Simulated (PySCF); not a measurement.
## Geometry relaxation of C2H3F3O3S

- system: C2H3F3O3S
- method: PBE0-D3(BJ)/def2-SVP geometry optimisation from a GFN2-xTB Hessian, gas phase (PySCF 2.14.0)

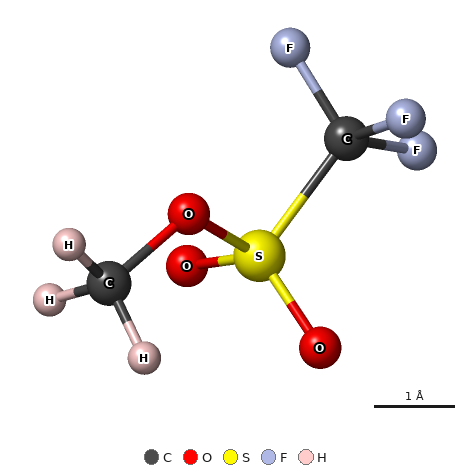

Figure 1. The input geometry (ball-and-stick view, seen at a tilt). Bond lengths as drawn: C–F 1.36 to 1.37 Å, C–H 1.09 Å, C–O 1.42 Å, C–S 1.84 Å and O–S 1.45 to 1.64 Å.

## Key numbers

```json
{"quantity": "outcome", "value": "converged"}
{"quantity": "total energy", "value": "−1000.000796 hartree"}
{"quantity": "hardware", "value": "1 CPU thread, shared host"}
{"quantity": "wall time", "value": "6.6 min"}
{"quantity": "peak memory", "value": "0.6 GiB"}
```

## The input
```
{"job": {"kind": "geom", "xc": "PBE0", "basis": "def2-SVP", "d3": "d3bj", "grid": 1, "maxiter": 40}, "charge": 0, "multiplicity": 1}
C     -1.981542     0.568535    -0.120414
O     -0.570163     0.655348    -0.177230
S      0.277426    -0.694632     0.195167
O      0.023672    -0.987474     1.596493
O     -0.030495    -1.688246    -0.820600
C      1.976173    -0.025351    -0.036944
F      2.939311    -0.959018     0.212173
F      2.235899     1.029770     0.789323
F      2.188874     0.421334    -1.309220
H     -2.310173     0.318914     0.892533
H     -2.348759    -0.180062    -0.828314
H     -2.400223     1.540882    -0.392967
```

The first line tells a small driver script what to run in PySCF; the rest is the geometry in Å.

Run as:
```bash
OMP_NUM_THREADS=1 python <driver script> task.json out
```

## The program's output
```
step      E/eV     max force
  0    -27210.95193   4.2049
  1    -27211.30635   1.1682
  2    -27211.32795   0.3806
  3    -27211.33442   0.2531
  4    -27211.33608   0.0587
  5    -27211.33631   0.0377
  6    -27211.33130   0.3791
  7    -27211.33684   0.0694
  8    -27211.33811   0.0910
  9    -27211.33930   0.1477
 10    -27211.34043   0.1013
 11    -27211.34272   0.1444
 12    -27211.34673   0.2174
 13    -27211.35055   0.1327
 14    -27211.35235   0.3040
 15    -27211.35141   0.2712
 16    -27211.35327   0.1301
 17    -27211.35659   0.1049
 18    -27211.35802   0.2154
 19    -27211.36135   0.2212
 20    -27211.36951   0.3210
 21    -27211.34753   0.8427
 22    -27211.37630   0.3053
 23    -27211.38525   0.2566
 24    -27211.38599   0.4951
 25    -27211.39193   0.3870
 26    -27211.37388   1.1979
 27    -27211.39987   0.3263
 28    -27211.40068   0.3657
 29    -27211.40515   0.1337
 30    -27211.40459   0.1770
 31    -27211.40654   0.1958
 32    -27211.40643   0.1770
 33    -27211.40704   0.0301
 34    -27211.40707   0.0481
 35    -27211.40715   0.0356
 36    -27211.40728   0.0403
 37    -27211.40741   0.0505
 38    -27211.40758   0.0265
 39    -27211.40769   0.0207
```

## Trajectory as extended XYZ (Å, eV, eV/Å), 18 of the 40 frames kept, from step=0 to step=39
```
12
Properties=species:S:1:pos:R:3:forces:R:3 step=0 energy=-27210.95193
C    -1.9815    0.5685   -0.1204   -0.2590  -0.3640   0.1140
O    -0.5702    0.6553   -0.1772    1.5510   0.1510  -0.0810
S     0.2774   -0.6946    0.1952   -2.9270  -0.5500   0.2250
O     0.0237   -0.9875    1.5965    0.9000   0.1720  -0.5310
O    -0.0305   -1.6882   -0.8206    0.8920   0.4040   0.3250
C     1.9762   -0.0254   -0.0369    3.6870   1.9190  -0.6360
F     2.9393   -0.9590    0.2122   -2.0880   0.8820  -0.2100
F     2.2359    1.0298    0.7893   -0.9690  -1.6570  -0.9480
F     2.1889    0.4213   -1.3092   -0.9060  -0.8790   1.7200
H    -2.3102    0.3189    0.8925   -0.0650  -0.0970   0.2200
H    -2.3488   -0.1801   -0.8283   -0.0730  -0.1970  -0.1290
H    -2.4002    1.5409   -0.3930    0.2550   0.2150  -0.0670
12
Properties=species:S:1:pos:R:3:forces:R:3 step=2 energy=-27211.32795
C    -1.9528    0.5680   -0.1208   -0.0710  -0.0060   0.0070
O    -0.5303    0.6651   -0.1922    0.2440  -0.1920   0.0490
S     0.2515   -0.6959    0.1925    0.1850  -0.0500  -0.0340
O     0.0833   -0.9870    1.5966   -0.0810   0.0060   0.1080
O     0.0355   -1.7000   -0.8238   -0.0510  -0.0180  -0.0440
C     1.9616   -0.0036   -0.0411   -0.2670   0.2610  -0.0740
F     2.8378   -0.9501    0.2135   -0.0360  -0.0990   0.0320
F     2.1396    1.0055    0.7855    0.0670   0.0260   0.0430
F     2.0934    0.4081   -1.2843    0.0790   0.0100  -0.0700
H    -2.2700    0.3169    0.9023   -0.0080   0.0020  -0.0030
H    -2.3223   -0.1850   -0.8325   -0.0120   0.0010   0.0020
H    -2.3275    1.5579   -0.3958   -0.0480   0.0590  -0.0150
12
Properties=species:S:1:pos:R:3:forces:R:3 step=5 energy=-27211.33631
C    -1.9492    0.5738   -0.1177    0.0020  -0.0050   0.0030
O    -0.5233    0.6276   -0.2193   -0.0170  -0.0120   0.0030
S     0.2585   -0.7207    0.1840    0.0080  -0.0080  -0.0360
O     0.0714   -1.0016    1.5890   -0.0150   0.0000   0.0200
O     0.0643   -1.7342   -0.8281    0.0180   0.0130   0.0200
C     1.9487    0.0118   -0.0416   -0.0370  -0.0070  -0.0020
F     2.8247   -0.9385    0.2204    0.0160  -0.0040   0.0030
F     2.1199    1.0166    0.7911    0.0020   0.0080   0.0040
F     2.0959    0.4255   -1.2822    0.0150   0.0110  -0.0180
H    -2.2525    0.3433    0.9146    0.0070  -0.0010  -0.0090
H    -2.3555   -0.1760   -0.8132    0.0040   0.0070   0.0120
H    -2.3029    1.5724   -0.3970   -0.0030  -0.0030   0.0000
12
Properties=species:S:1:pos:R:3:forces:R:3 step=7 energy=-27211.33684
C    -1.9508    0.5754   -0.1135    0.0100   0.0170  -0.0100
O    -0.5280    0.6180   -0.2475    0.0520  -0.0460   0.0000
S     0.2592   -0.7243    0.1722   -0.0310   0.0420  -0.0040
O     0.0545   -0.9958    1.5770   -0.0030   0.0010   0.0060
O     0.0866   -1.7459   -0.8342    0.0040  -0.0160  -0.0170
C     1.9488    0.0120   -0.0396   -0.0270   0.0150  -0.0020
F     2.8247   -0.9363    0.2296    0.0100  -0.0080   0.0050
F     2.1099    1.0163    0.7954    0.0060   0.0210   0.0130
F     2.1076    0.4273   -1.2784    0.0020   0.0030  -0.0110
H    -2.2323    0.3521    0.9254   -0.0050  -0.0040   0.0230
H    -2.3773   -0.1742   -0.7956   -0.0140  -0.0140  -0.0060
H    -2.3030    1.5754   -0.3908   -0.0040  -0.0110   0.0040
12
Properties=species:S:1:pos:R:3:forces:R:3 step=9 energy=-27211.33930
C    -1.9502    0.5823   -0.0984    0.0360  -0.0590   0.0020
O    -0.5380    0.5750   -0.3519   -0.0880  -0.1120   0.0390
S     0.2598   -0.7431    0.1269   -0.0580   0.0070   0.0050
O    -0.0052   -0.9879    1.5283    0.0220  -0.0060  -0.0660
O     0.1612   -1.7897   -0.8642   -0.0010   0.0780   0.0510
C     1.9448    0.0166   -0.0284    0.0110   0.0320  -0.0060
F     2.8240   -0.9213    0.2670   -0.0110   0.0120   0.0070
F     2.0683    1.0221    0.8131   -0.0170  -0.0170  -0.0200
F     2.1389    0.4353   -1.2618   -0.0050   0.0020   0.0220
H    -2.1537    0.3984    0.9698    0.0440   0.0070  -0.1070
H    -2.4575   -0.1734   -0.7227    0.0640   0.0760   0.0770
H    -2.2922    1.5856   -0.3776    0.0030  -0.0190  -0.0030
12
Properties=species:S:1:pos:R:3:forces:R:3 step=11 energy=-27211.34272
C    -1.9411    0.5874   -0.0909    0.0040  -0.0580   0.0250
O    -0.5390    0.5490   -0.3831   -0.1410   0.0260   0.0170
S     0.2578   -0.7579    0.1083    0.0640  -0.0760  -0.0570
O    -0.0214   -1.0077    1.5049   -0.0130  -0.0040   0.0120
O     0.1793   -1.8025   -0.8860    0.0190   0.0560   0.0560
C     1.9360    0.0214   -0.0235   -0.0220  -0.0300   0.0100
F     2.8219   -0.9036    0.2925    0.0020   0.0250   0.0000
F     2.0321    1.0334    0.8137   -0.0070  -0.0130  -0.0190
F     2.1430    0.4346   -1.2562    0.0220   0.0130   0.0050
H    -2.1163    0.4302    0.9861    0.0320   0.0060  -0.0940
H    -2.4779   -0.1731   -0.6819    0.0450   0.0540   0.0520
H    -2.2745    1.5888   -0.3840   -0.0050   0.0010  -0.0070
12
Properties=species:S:1:pos:R:3:forces:R:3 step=14 energy=-27211.35235
C    -1.9139    0.6130   -0.0440   -0.0100  -0.1300   0.0070
O    -0.5796    0.4364   -0.5484   -0.2540  -0.0070   0.0850
S     0.2565   -0.8230    0.0006   -0.0100  -0.1610  -0.0160
O    -0.1135   -1.0889    1.3764    0.0610   0.0040  -0.1570
O     0.3096   -1.8615   -1.0019   -0.0060   0.1590   0.1610
C     1.9014    0.0346   -0.0019    0.1070  -0.0120  -0.0040
F     2.7989   -0.8259    0.4434   -0.0730   0.0600  -0.0300
F     1.8601    1.0846    0.7954   -0.0030  -0.0510  -0.0590
F     2.2193    0.4101   -1.2252   -0.0570  -0.0130   0.1290
H    -1.9228    0.5771    1.0613    0.0340  -0.0070  -0.2470
H    -2.5913   -0.1606   -0.4585    0.2020   0.1960   0.1150
H    -2.2246    1.6040   -0.3972    0.0070  -0.0380   0.0160
12
Properties=species:S:1:pos:R:3:forces:R:3 step=16 energy=-27211.35327
C    -1.9154    0.6095   -0.0539    0.1210   0.0090  -0.0470
O    -0.5738    0.4496   -0.5275   -0.0820  -0.0020   0.0210
S     0.2570   -0.8161    0.0205    0.0130   0.0510  -0.0250
O    -0.0944   -1.0743    1.3994   -0.0200  -0.0030   0.0310
O     0.2871   -1.8585   -0.9737    0.0170  -0.0200  -0.0280
C     1.9049    0.0328   -0.0066    0.0150   0.0020   0.0980
F     2.8045   -0.8313    0.4274   -0.0670   0.0840  -0.0380
F     1.8774    1.0855    0.7899    0.0240  -0.0970  -0.0730
F     2.2003    0.4049   -1.2333    0.0260   0.0160   0.0160
H    -1.9456    0.5300    1.0386   -0.0170  -0.0170   0.1060
H    -2.5718   -0.1401   -0.5110   -0.0700  -0.1020  -0.0260
H    -2.2301    1.6083   -0.3698    0.0390   0.0800  -0.0350
12
Properties=species:S:1:pos:R:3:forces:R:3 step=18 energy=-27211.35802
C    -1.9026    0.6206   -0.0369    0.0110  -0.0900  -0.0130
O    -0.5936    0.4010   -0.5829   -0.1690  -0.0360   0.0760
S     0.2567   -0.8443   -0.0192   -0.0290  -0.0340   0.0070
O    -0.1271   -1.1161    1.3505    0.0290   0.0010  -0.0780
O     0.3397   -1.8789   -1.0205    0.0010   0.0790   0.0640
C     1.8883    0.0384    0.0043    0.0070   0.0140  -0.0020
F     2.7906   -0.8008    0.4721    0.0080  -0.0180   0.0200
F     1.8153    1.0961    0.7887   -0.0180  -0.0300  -0.0030
F     2.2192    0.4094   -1.2141   -0.0120   0.0130  -0.0030
H    -1.8749    0.6061    1.0656    0.0270  -0.0130  -0.1480
H    -2.6092   -0.1438   -0.4102    0.1400   0.1460   0.0740
H    -2.2024    1.6122   -0.3975    0.0050  -0.0330   0.0060
12
Properties=species:S:1:pos:R:3:forces:R:3 step=21 energy=-27211.34753
C    -1.8174    0.6500   -0.0093    0.4010   0.2340  -0.3870
O    -0.6982    0.1755   -0.7616    0.0880  -0.0760  -0.0240
S     0.2530   -0.9502   -0.0998   -0.1060   0.1220  -0.2810
O    -0.1834   -1.2380    1.2459   -0.0750  -0.0700   0.2030
O     0.5049   -1.9675   -1.0851    0.0010  -0.0210  -0.0500
C     1.7913    0.0676    0.0272   -0.1830  -0.0360  -0.0330
F     2.7140   -0.6415    0.6370    0.1740  -0.1310   0.0940
F     1.5427    1.1591    0.7149   -0.1220   0.2790   0.3380
F     2.1965    0.4041   -1.1704    0.1950   0.0130  -0.4130
H    -1.5774    0.6295    1.0391    0.0040  -0.0010   0.8270
H    -2.6795    0.0410   -0.2199   -0.6250  -0.5620  -0.0600
H    -2.0464    1.6704   -0.3181    0.2480   0.2490  -0.2140
12
Properties=species:S:1:pos:R:3:forces:R:3 step=23 energy=-27211.38525
C    -1.8264    0.6537   -0.0001    0.1030  -0.0100  -0.0370
O    -0.6906    0.1961   -0.7466   -0.0580  -0.0490   0.0930
S     0.2508   -0.9449   -0.1130    0.0300  -0.1540  -0.2030
O    -0.1891   -1.2550    1.2304    0.0190  -0.0240  -0.0330
O     0.4986   -1.9477   -1.1204   -0.0530   0.1730   0.1690
C     1.8009    0.0644    0.0288   -0.0500  -0.0510  -0.0070
F     2.7188   -0.6617    0.6360    0.0050  -0.0010  -0.0150
F     1.5532    1.1475    0.7395   -0.0200   0.0880   0.0630
F     2.2214    0.4085   -1.1689    0.0170   0.0130  -0.0130
H    -1.5975    0.7126    1.0722    0.0130  -0.0030  -0.0050
H    -2.6762   -0.0214   -0.1642   -0.0310  -0.0250   0.0190
H    -2.0637    1.6479   -0.3936    0.0260   0.0420  -0.0300
12
Properties=species:S:1:pos:R:3:forces:R:3 step=25 energy=-27211.39193
C    -1.7853    0.6741    0.0047   -0.1750  -0.1500  -0.1300
O    -0.7189    0.1042   -0.7681   -0.1940   0.0700  -0.0020
S     0.2511   -1.0038   -0.1353    0.0280   0.1150   0.1280
O    -0.1847   -1.3506    1.2003   -0.0080   0.0130  -0.0650
O     0.5400   -1.9775   -1.1541    0.0290   0.0370   0.0020
C     1.7538    0.0775    0.0429   -0.2060   0.0260  -0.1870
F     2.6917   -0.6043    0.6523    0.2590  -0.1700   0.2320
F     1.4469    1.1501    0.7522   -0.0700   0.0130   0.0810
F     2.1799    0.4505   -1.1437   -0.0150   0.0300  -0.1290
H    -1.5088    0.7872    1.0607    0.0890  -0.0350   0.0160
H    -2.6844    0.0297   -0.0721    0.2530   0.2350   0.0090
H    -1.9813    1.6629   -0.4398    0.0100  -0.1840   0.0440
12
Properties=species:S:1:pos:R:3:forces:R:3 step=28 energy=-27211.40068
C    -1.7405    0.6740    0.0123   -0.0300  -0.2110  -0.0440
O    -0.7697    0.0261   -0.8325   -0.1270   0.0360   0.3410
S     0.2436   -1.0263   -0.1596   -0.0930   0.0760  -0.1630
O    -0.2041   -1.3786    1.1675   -0.0150  -0.0240   0.0850
O     0.5860   -1.9891   -1.1680    0.0670  -0.1040  -0.0870
C     1.7058    0.0910    0.0452    0.0650   0.0250  -0.0280
F     2.6433   -0.5474    0.7165   -0.0030  -0.0070  -0.0360
F     1.3339    1.1640    0.7264    0.0060   0.0780  -0.0110
F     2.1686    0.4526   -1.1345   -0.0610  -0.0030   0.1050
H    -1.3713    0.7652    1.0451   -0.0550  -0.0300  -0.1080
H    -2.6863    0.1036   -0.0014    0.2130   0.0440   0.0240
H    -1.9091    1.6648   -0.4169    0.0340   0.1200  -0.0790
12
Properties=species:S:1:pos:R:3:forces:R:3 step=30 energy=-27211.40459
C    -1.7485    0.6751    0.0072   -0.0120   0.0390   0.0840
O    -0.7591    0.0414   -0.8008    0.0590  -0.0790  -0.1470
S     0.2440   -1.0259   -0.1507    0.0180   0.1180   0.0500
O    -0.1925   -1.3835    1.1789   -0.0480  -0.0130   0.0780
O     0.5723   -1.9868   -1.1650    0.0570  -0.0990  -0.1300
C     1.7120    0.0890    0.0458   -0.0030  -0.0210  -0.0790
F     2.6565   -0.5584    0.6938    0.0750  -0.0460   0.0380
F     1.3569    1.1588    0.7380   -0.0440   0.0870   0.0580
F     2.1560    0.4604   -1.1364   -0.0160   0.0020  -0.0050
H    -1.4066    0.7717    1.0448   -0.0190   0.0160   0.0500
H    -2.6771    0.0928   -0.0241   -0.0700  -0.0380   0.0180
H    -1.9140    1.6654   -0.4314    0.0030   0.0340  -0.0150
12
Properties=species:S:1:pos:R:3:forces:R:3 step=32 energy=-27211.40643
C    -1.7295    0.6792    0.0118    0.0650   0.0120  -0.0160
O    -0.7773    0.0027   -0.8209   -0.0460   0.0210   0.0670
S     0.2426   -1.0437   -0.1616   -0.0860   0.0540   0.1450
O    -0.2039   -1.4112    1.1647    0.0510   0.0190  -0.0740
O     0.5944   -1.9949   -1.1779    0.0560  -0.0690  -0.0680
C     1.6924    0.0945    0.0499   -0.0440   0.0360   0.0420
F     2.6431   -0.5326    0.7114   -0.0070   0.0110   0.0010
F     1.3077    1.1647    0.7346    0.0290  -0.0510  -0.0110
F     2.1398    0.4684   -1.1282    0.0160   0.0240  -0.0410
H    -1.3575    0.7850    1.0409   -0.0210  -0.0210  -0.0600
H    -2.6742    0.1194    0.0150   -0.0060  -0.0050   0.0070
H    -1.8774    1.6685   -0.4396   -0.0070  -0.0300   0.0090
12
Properties=species:S:1:pos:R:3:forces:R:3 step=34 energy=-27211.40707
C    -1.7294    0.6802    0.0102    0.0250   0.0090  -0.0170
O    -0.7817   -0.0032   -0.8187   -0.0160  -0.0040   0.0070
S     0.2422   -1.0454   -0.1600    0.0270   0.0170  -0.0360
O    -0.1974   -1.4134    1.1663   -0.0140  -0.0080   0.0350
O     0.5989   -1.9972   -1.1764    0.0020   0.0090   0.0040
C     1.6897    0.0956    0.0496   -0.0040   0.0040  -0.0170
F     2.6415   -0.5328    0.7076    0.0200  -0.0110   0.0060
F     1.3070    1.1614    0.7386   -0.0060   0.0220   0.0120
F     2.1367    0.4740   -1.1286   -0.0140   0.0070  -0.0030
H    -1.3581    0.7838    1.0378   -0.0040  -0.0100   0.0050
H    -2.6775    0.1267    0.0140   -0.0140  -0.0100   0.0040
H    -1.8719    1.6704   -0.4406   -0.0010  -0.0260   0.0000
12
Properties=species:S:1:pos:R:3:forces:R:3 step=37 energy=-27211.40741
C    -1.7247    0.6806    0.0058   -0.0070   0.0080   0.0100
O    -0.7882   -0.0185   -0.8199    0.0170  -0.0130  -0.0250
S     0.2425   -1.0500   -0.1561   -0.0190   0.0160   0.0440
O    -0.1967   -1.4161    1.1717    0.0110   0.0040  -0.0150
O     0.6043   -2.0020   -1.1697    0.0190  -0.0180  -0.0160
C     1.6845    0.0983    0.0511   -0.0170   0.0020   0.0000
F     2.6472   -0.5318    0.6917    0.0120   0.0050   0.0020
F     1.3032    1.1552    0.7551   -0.0040   0.0070   0.0090
F     2.1151    0.4919   -1.1276    0.0060   0.0090  -0.0240
H    -1.3530    0.7786    1.0334   -0.0030   0.0000   0.0190
H    -2.6815    0.1423    0.0109   -0.0120  -0.0180  -0.0030
H    -1.8526    1.6714   -0.4464   -0.0030  -0.0010   0.0000
12
Properties=species:S:1:pos:R:3:forces:R:3 step=39 energy=-27211.40769
C    -1.7269    0.6802    0.0027    0.0120   0.0000   0.0040
O    -0.7862   -0.0196   -0.8194   -0.0050   0.0000  -0.0010
S     0.2431   -1.0493   -0.1505   -0.0040  -0.0020   0.0080
O    -0.1968   -1.4097    1.1785    0.0080   0.0010  -0.0070
O     0.6051   -2.0062   -1.1601    0.0090   0.0060   0.0070
C     1.6858    0.0986    0.0507    0.0040   0.0000   0.0000
F     2.6567   -0.5364    0.6746   -0.0040   0.0160  -0.0050
F     1.3123    1.1490    0.7684   -0.0040  -0.0010  -0.0060
F     2.1030    0.5022   -1.1300   -0.0010   0.0050  -0.0010
H    -1.3628    0.7720    1.0340   -0.0050  -0.0050   0.0060
H    -2.6859    0.1455   -0.0029   -0.0080  -0.0190  -0.0020
H    -1.8475    1.6736   -0.4458   -0.0010  -0.0010  -0.0030
```

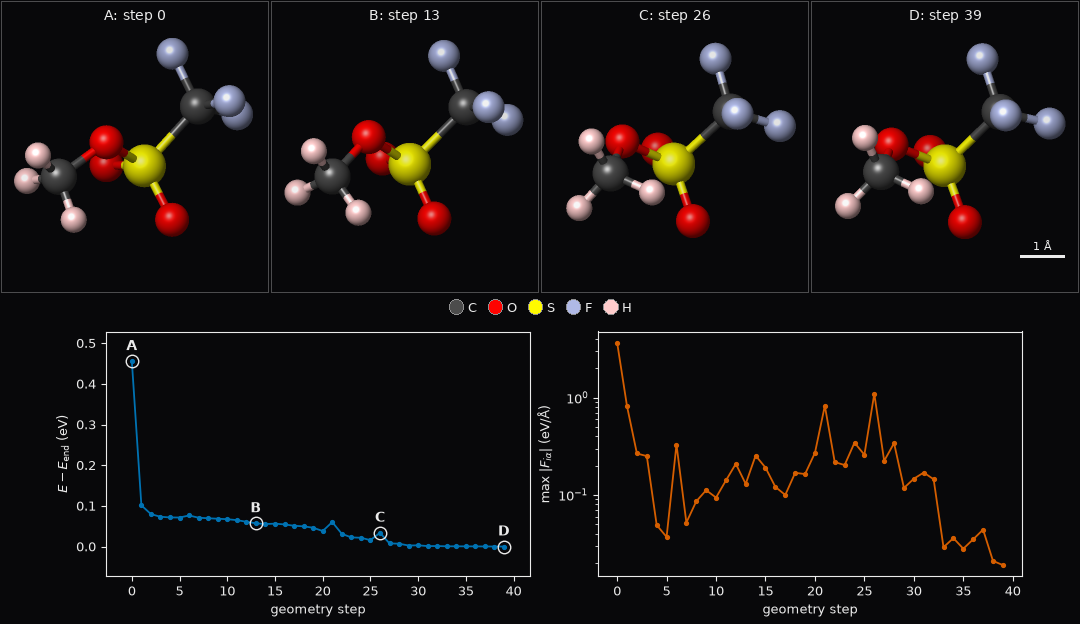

Figure 2. Frames of the relaxation (ball-and-stick view, seen at a tilt) above the curves, on which the letters mark them (steps are counted from 0).

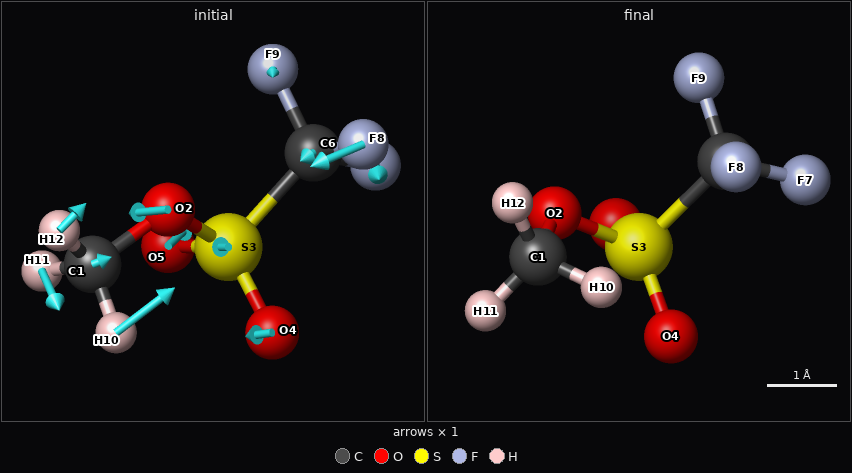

Figure 3. Before (left) and after (right) the relaxation, at one scale (ball-and-stick view, seen at a tilt). The teal arrows give the displacements, at true length. The largest move after the best rigid fit is that of H10, 1.09 Å. Largest moves by element: H 1.09 Å, O 0.97 Å, F 0.92 Å, S 0.48 Å, C 0.32 Å. Among the contacts that change: C6–F9 1.365 → 1.316 Å, C6–F7 1.364 → 1.317 Å, C6–F8 1.365 → 1.326 Å, O2–S3 1.637 → 1.602 Å. Among the angles that change: O4–S3–C6 110.8° → 106.9°, O4–S3–O5 119.9° → 123.8°, F7–C6–F9 106.5° → 109.8°. Over 39 geometry steps the energy falls by 0.456 eV. Largest force component: 3.7 eV/Å at the start, 0.019 eV/Å at the end. (Atoms are counted from 1 in the order of the input.)

Hardware used: one thread of Arm Neoverse V1. The machine was shared with other jobs.
